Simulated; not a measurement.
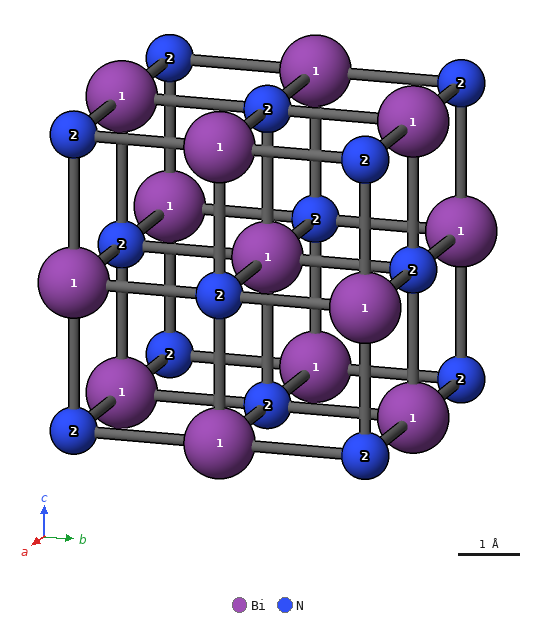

*The structure as given in the input (ball-and-stick view of the cell 4 times as large as that of the calculation, set on its symmetry axes, seen slightly off an axis; atoms are numbered from 1 in the order of the input). An atom can appear more than once, as a periodic image.*

Run report: BiN, single-point calculation

BiN (Fm-3m, 2 atoms in the cell), computed with DFT PBEsol, scalar-relativistic, plane waves, PAW, no spin polarisation.

The structure was built on a prototype by a generator; it need not be a known phase. It belongs to a series of runs on one base structure; here: volume 16.649 Å³/atom. Figures and captions count atoms from 1; the log counts them from 0 in places.

Output
```
Engine: dft, aarch64-unknown-linux-gnu
Pseudopotentials: kind: paw
Pseudopotential: Bi, paw, valence charge 15, recommended cutoff 420 eV (normal), Bi.paw
Pseudopotential: N, paw, valence charge 5, recommended cutoff 420 eV (normal), N.paw
Functional definition: PBEsol
  exchange = pbesol_x
  correlation = pbesol_c
Crystal: 2 atoms, lattice volume = 33.297 Å³
Basis set: ecut = 420 eV, 645 PW (Γ), exchange–correlation on 50×50×50 points (8 copies of the dense FFT grid, shifted against one another)
Bands: 14, of which v1, the nominal top of the filled ones, is band 10 counted from 1 (9 counted from 0)
Symmetry: 48 space group operations
Space group: Fm-3m (ITA 225), of the structure as read, at distance tolerance 3.2e-5 Å
k-points: 72 of 1728
Non-local potential: Bi, projectors of the file, l = 0: 2, l = 1: 2, l = 2: 2, l = 3: 2
Non-local potential: N, projectors of the file, l = 0: 2, l = 1: 2, l = 2: 1
PAW form: soft (Blöchl's): semilocal exchange-correlation on the pseudo side does not see the compensation charge
PAW frozen core: Bi, regenerated for the run's functional, and the local potential with it (the file was generated under x = pbe(κ = 0.804, μ = 0.2195149727645171), c = pbe(β = 0.06672455060314922))
PAW frozen core: N, regenerated for the run's functional, and the local potential with it (the file was generated under x = pbe(κ = 0.804, μ = 0.2195149727645171), c = pbe(β = 0.06672455060314922))
PAW one-centre angular grid: Bi, 590 points (default); XC on 64 Gauss nodes
PAW one-centre angular grid: N, 110 points (default); XC on 64 Gauss nodes
Initial density: superposition of atomic densities (neutral atoms: chi_scale 0, normalization atom), corrected by the library's trained network
Initial wavefunctions: pseudopotential atomic-orbital guess
Functional: x = pbesol(κ = 0.804, μ = 0.12345679012345678), c = pbesol(β = 0.046)
SCF iter   1: F=—  HF=-12619.178422 eV  |F-HF|=—  |Δ(HF+E_count)|=         —  Δρ=1.82e-2  dr2=1.38e-1  ethr=1.77e-3  ⟨swp⟩=5.1  Hψ=4996  notcnv=0
preconditioner: auto → none  [insulator: Δε(μ)=0.127 eV  Ē_g=19.585 eV  σ=0.050 eV  W_gap=0.93  n_scr=14 (ndim 8)  ℏωp=28.8 eV  f_vac=0.000  D(μ)=0.12/eV (n_scr^D=0)  ε∞_Penn≈3.2]
SCF iter   2: F=—  HF=-12619.154292 eV  |F-HF|=—  |Δ(HF+E_count)|=   2.41e-2  Δρ=7.50e-3  dr2=2.61e-2  ethr=6.88e-4  ⟨swp⟩=2.0  Hψ=1773  notcnv=0
SCF iter   3: F=—  HF=-12619.149064 eV  |F-HF|=—  |Δ(HF+E_count)|=   5.23e-3  Δρ=7.73e-4  dr2=1.67e-4  ethr=1.31e-4  ⟨swp⟩=2.0  Hψ=1363  notcnv=0
SCF iter   4: F=—  HF=-12619.149099 eV  |F-HF|=—  |Δ(HF+E_count)|=   3.45e-5  Δρ=1.08e-4  dr2=3.01e-6  ethr=8.35e-7  ⟨swp⟩=2.2  Hψ=1280  notcnv=0
SCF iter   5: F=—  HF=-12619.149106 eV  |F-HF|=—  |Δ(HF+E_count)|=   7.65e-6  Δρ=2.09e-5  dr2=7.15e-8  ethr=1.50e-8  ⟨swp⟩=2.0  Hψ=1654  notcnv=0
SCF iter   6: F=-12619.149106 eV  HF=-12619.149106 eV  |F-HF|=4.73e-9  |Δ(HF+E_count)|=   4.12e-8  Δρ=4.61e-6  dr2=4.68e-9  ethr=3.57e-10  ⟨swp⟩=3.1  Hψ=4335  notcnv=0
SCF 1 converged in 6 iterations: F = -12619.149106 eV  dr2 = 4.68e-9
  greatest PAW one-centre occupation: 0.991 electrons in one spin orbital (limit 2), on the Bi atom at site 0 (counted from 0), in its partial waves of l = 2
SCF converged after 6 iterations
Free energy (F): -12619.149106 eV
Harris-Foulkes:  -12619.149106 eV  (|F-HF|=4.73e-9)
Internal energy: -12619.149077 eV  (E = F + TS)
E sigma→0 (E₀):  -12619.149091 eV
Entropy (-TS):   -0.000030 eV (-0.015 meV/atom)
Fermi energy:    13.176818 eV
--- Per-component energies (eV) ---
  E_band       = -33.186289
  E_kinetic    = 427.432308
  E_local      = -1395.035084  (includes V_loc(G=0)·N_el)
  E_nonlocal   = 611.220139
  E_hartree    = 424.480952
  E_xc         = -210.271772
  E_vxc        = -220.571404  (∫ρ·V_xc dr)
  E_paw        = -10630.676610  (= ΣΔE_a)
  E_vpaw       = -305.191258  (= ΣTr[D̂ρ^β])
  E_aug_tail   = -0.000379  (compensation charges beyond the density's cutoff)
  E_ewald      = -1846.416482
  E_core_change = 0.117851  (= ΣΔE_core)
  E_smearing   = -0.000030  (= −TS)
  E_closure    = 0.000000  (closes the sum)
  Σ components = -12619.149106   (vs F -12619.149106, Δ=0.00e0)
--- Forces (eV/Å), atoms counted from 1 ---
  atom   1  Bi     0.00000000     0.00000000     0.00000000
  atom   2  N     -0.00000000    -0.00000000     0.00000000
  max |Σ_I F_I| component: 7.07e-29 eV/Å
--- Stress (GPa, compression-positive) ---
       -1.971776       0.000000      -0.000000
        0.000000      -1.971776       0.000000
       -0.000000       0.000000      -1.971776
  P = ⅓ Tr σ = -1.9718 GPa (-19.718 kbar)
--- Band table (eV; the first three rows and the last of 72) ---
  k-point 0: bands = ["-9.8939", "-9.8939", "-9.8939", "-9.8107", "-9.8107", "-3.4126", "5.9382", "10.8786", "10.8786", "10.8786", "19.4489", "19.4489", "19.4489", "21.9511"]
  k-point 1: bands = ["-9.8933", "-9.8895", "-9.8895", "-9.8119", "-9.8119", "-3.3092", "5.6757", "10.9070", "10.9070", "11.0404", "18.5239", "19.0598", "19.0598", "21.2822"]
  k-point 2: bands = ["-9.8918", "-9.8802", "-9.8802", "-9.8126", "-9.8126", "-3.0024", "4.9860", "10.9904", "10.9904", "11.4138", "16.9175", "18.1948", "18.1948", "20.9832"]
  k-point 71: bands = ["-9.9277", "-9.8594", "-9.8594", "-9.7982", "-9.7580", "0.0771", "2.9248", "7.4113", "7.4113", "12.4746", "15.3888", "17.5583", "17.5583", "23.4722"]
```

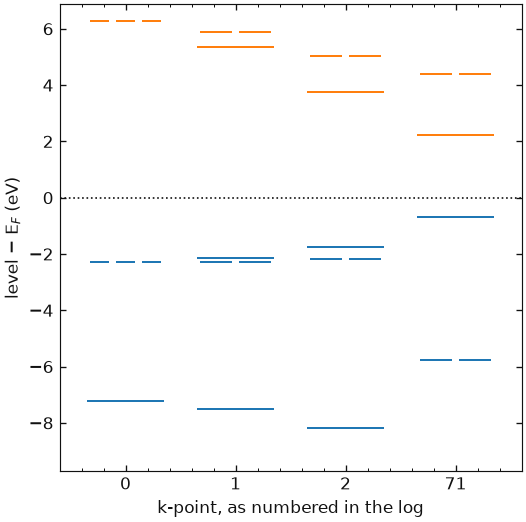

*Kohn–Sham levels near the Fermi level (dotted) at the few k-points that the log prints; levels within 0.02 eV of each other stand side by side.*

Among these points the highest filled and lowest empty levels are 2.91 eV apart; the gap on the full mesh, 0.18 eV, has an edge at a point that isn't printed.

This output came from the following input.

Input file
```yaml
crystal:
  lattice:
    - [0.0, 2.5534409996, 2.5534409996]
    - [2.5534409996, 0.0, 2.5534409996]
    - [2.5534409996, 2.5534409996, 0.0]
  atoms:
    - { symbol: Bi, position: [0.5, 0.5, 0.5] }
    - { symbol: "N", position: [0.0, 0.0, 0.0] }
basis:
  ecutwfc: 420
  ecutrho_ratio: 4
kpoints:
  mp_grid: { grid: [12, 12, 12] }
hamiltonian:
  xc: pbesol
scf:
  occupations: { method: gaussian, width: 0.05 }
output:
  forces: true
  stress: true
  eigenvalues: true
```

Launch command:
```bash
dft run input.yaml --threads 4 --pin off --max-ram 8192MiB --backend cpu --events-out ev --progress --plain --runs-dir out
```

Results in brief

| quantity | value |
| --- | --- |
| outcome | converged |
| space group (tolerance 0.01 Å) | Fm-3m (225) |
| electrons treated | 20 |
| free energy | −12619.1491 eV |
| Fermi energy | 13.177 eV |
| gap on the k-point mesh | 0.18 eV |
| pressure | −1.97 GPa |
| largest force (length of the vector) | under 0.001 eV/Å |
| hardware | 4 threads of Arm Neoverse V1, 24 GiB of memory available, shared host |
| wall time | 0.67 s (CPU time 1.9 s) |
| peak memory | 0.32 GiB |

Spin–orbit coupling is left out, which matters for Bi.
